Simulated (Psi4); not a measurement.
Single-point calculation of AsH$_{3}$ (charge +1)

- system: AsH$_{3}$, charge +1
- method: MP2/aug-cc-pVDZ, RHF, IEF-PCM solvent benzene (Psi4 1.11)

The geometry comes from this level: GFN2-xTB.

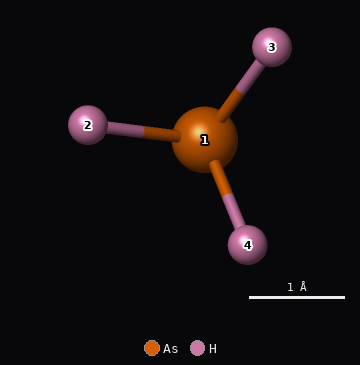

The structure as given in the input (ball-and-stick view, seen on its broad side; atoms are numbered from 1 in the order of the input).

**What the run reported**

- outcome: refused by the program
- hardware: 1 thread of Intel Xeon @ 2.90GHz (Ice Lake), 16 GiB of memory available, shared host

**Diagnosis**

Some settings of this run were drawn to be unusual or wrong (charge set to 1 (from 0)). The program refused the input: “qcelemental.exceptions.ValidationError: Inconsistent or unspecified chg/mult: sys chg: None, frag chg: [1.0], sys mult: None, frag mult: [1]”

**Input (job.py)**
```python
import psi4

psi4.set_memory(1600000000)
psi4.set_num_threads(1)
psi4.core.set_output_file('ash3.out', False)

with open('ash3.xyz') as f:
    atoms = ''.join(f.readlines()[2:])
mol = psi4.geometry('1 1\n' + atoms + 'symmetry c1\nno_reorient\nno_com')

psi4.set_options({
    'scf_type': 'disk_df',
    'freeze_core': True,
    'mp2_type': 'df',
    'pcm': True,
})
psi4.pcm_helper("""
  Units = Angstrom
  Medium {
    SolverType = IEFPCM
    Solvent = Benzene
  }
  Cavity {
    Type = GePol
    RadiiSet = Bondi
    Scaling = True
    Area = 0.3
    Mode = Implicit
  }
""")

e = psi4.energy('mp2/aug-cc-pVDZ', molecule=mol)
print(f'mp2/aug-cc-pVDZ energy: {e:.10f} Eh')
```

**File ash3.xyz**
```
4
AsH3
As    -0.004370     0.005540     0.655970
H      1.216520    -0.029700    -0.207950
H     -0.582780     1.061080    -0.232340
H     -0.629370    -1.036930    -0.215680
```

Command:
```bash
python job.py
```

**The program's output**
```
qcelemental.exceptions.ValidationError: Inconsistent or unspecified chg/mult: sys chg: None, frag chg: [1.0], sys mult: None, frag mult: [1]
```

Run time: the Psi4 run behind this (4 atoms in its input) lasted 1.2 s of wall time on one thread of Intel Xeon Platinum 8375C (Ice Lake). The machine was shared with other jobs.
